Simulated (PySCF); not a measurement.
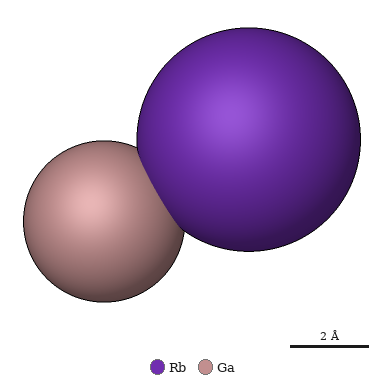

A diatomic species, drawn at its r2SCAN0/3-21G (UKS) bond length. State: charge +1, doublet. Singly occupied orbitals: σ↑. Program: PySCF 2.14.0; non-relativistic.

Give the equilibrium distance, the harmonic wavenumber and the dissociation energy to ground-configuration atoms with B97-3/3-21G (UKS); CCSD(T)/3-21G (UHF); CCSD/3-21G (UHF); MP2/3-21G (UHF); PBE/3-21G (UKS); r2SCAN/3-21G (UKS); r2SCAN0/3-21G (UKS).

The species is GaRb⁺.

| level | r_e (Å) | ω_e (cm⁻¹) | D_e (eV) |
| --- | --- | --- | --- |
| B97-3/3-21G (UKS) | 4.288 | 53 | 0.42 |
| CCSD(T)/3-21G (UHF) | 4.465 | 51 | 0.43 |
| CCSD/3-21G (UHF) | 4.465 | 51 | 0.43 |
| MP2/3-21G (UHF) | 4.445 | 51 | 0.42 |
| PBE/3-21G (UKS) | 4.318 | 50 | 0.54 |
| r2SCAN/3-21G (UKS) | 4.335 | 52 | 0.45 |
| r2SCAN0/3-21G (UKS) | 4.300 | 53 | 0.45 |
